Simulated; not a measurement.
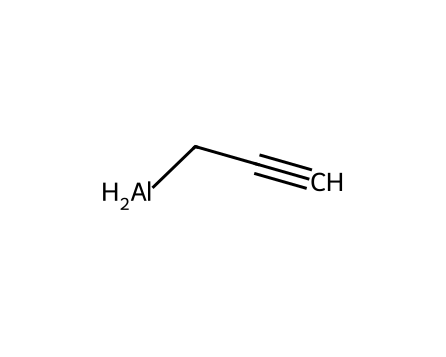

A structural formula.

**Transcribe the drawing into SMILES.**

C#C[CH2][AlH2]

**What is the molecular formula?**

C3H5Al.

The parts below concern this one geometry. Atoms keep their numbers from picture to picture. The geometry was computed by an optimisation with PBE0-D4/def2-TZVP. No frequency run is at hand to confirm it as a minimum.

**Geometry**

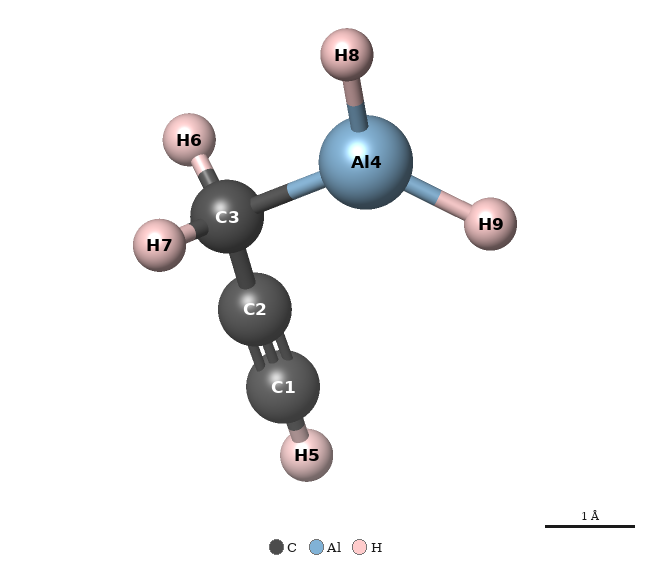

Atoms carry their numbers in the input. No frequency run is at hand to confirm it as a minimum.

Which atoms are bonded, and how long are the bonds?

```json
{"bond": "C1–C2", "length (Å)": "1.203"}
{"bond": "C1–H5", "length (Å)": "1.064"}
{"bond": "C2–C3", "length (Å)": "1.441"}
{"bond": "C3–Al4", "length (Å)": "1.975"}
{"bond": "C3–H6", "length (Å)": "1.097"}
{"bond": "C3–H7", "length (Å)": "1.098"}
{"bond": "Al4–H8", "length (Å)": "1.589"}
{"bond": "Al4–H9", "length (Å)": "1.582"}
```

**Electronic properties**

No frequency run is at hand to confirm it as a minimum. Properties computed with RKS r2SCAN-D4/def2-TZVPP.

**Give the dispersion correction at this level.**

−3.7 kJ/mol.

**Dipole moment**

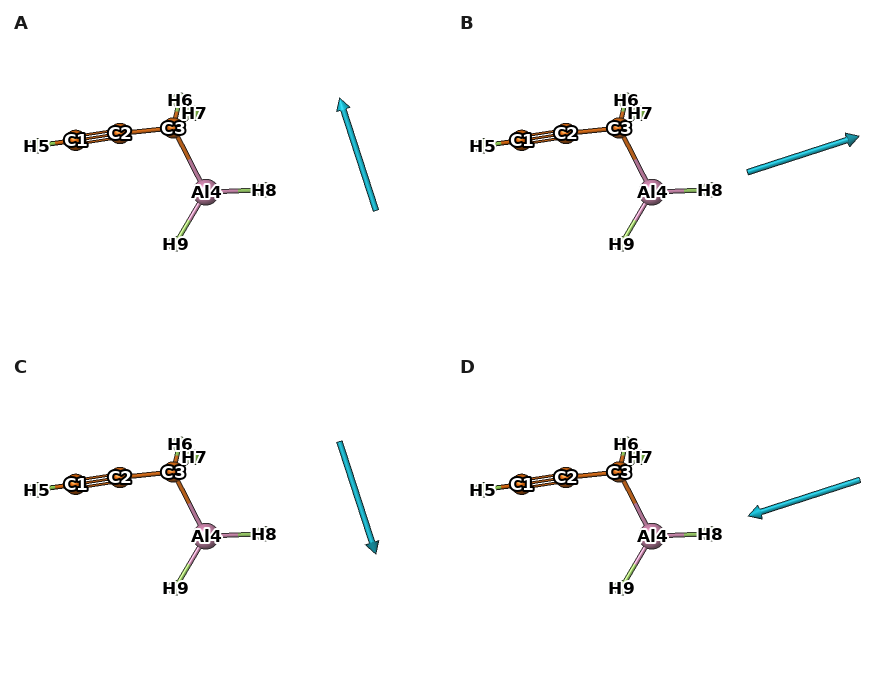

The same molecule four times, each with an arrow. No frequency run is at hand to confirm it as a minimum. Method: RKS PBE0-D4/def2-TZVP.

**Which arrow points along the dipole moment, from the negative to the positive end?**

B. The dipole moment is 0.87 D; it points from the side of H5 to the side of H8 (the outermost atoms at the two ends).

**Charges**

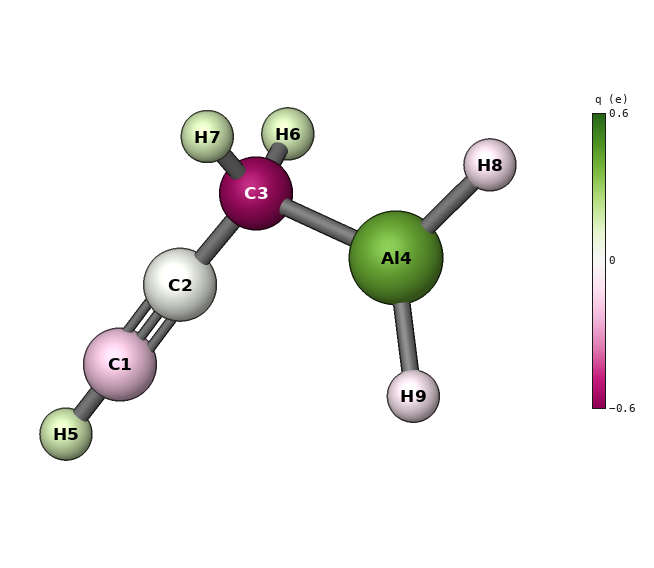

Atoms are coloured by their Mulliken charges. No frequency run is at hand to confirm it as a minimum. Properties computed with RKS PBE0-D4/def2-TZVP.

**Which atom carries the highest charge (most positive or least negative)?**

Al4 (0.41 e).

**And the lowest?**

C3 (−0.56 e).

List the Mulliken charges.

| atom | value (e) |
| --- | --- |
| C1 | −0.19 |
| C2 | 0.02 |
| C3 | −0.56 |
| Al4 | 0.41 |
| H5 | 0.17 |
| H6 | 0.16 |
| H7 | 0.16 |
| H8 | −0.09 |
| H9 | −0.08 |

Mulliken values depend strongly on the basis set and can even reverse the polarity of a bond.

Wall-clock times with 9 atoms in the input: r2SCAN-D4/def2-TZVPP, 4.6 s; PBE0-D4/def2-TZVP relaxation, 40 s. They ran on 2 threads of Arm Neoverse V1. Launch command: `dft run in.yaml --threads 2 --pin off --events-out ev --progress --plain --max-ram 4352MiB`. This isn't a like-for-like benchmark. The hosts were shared with other jobs. The program was a development build.
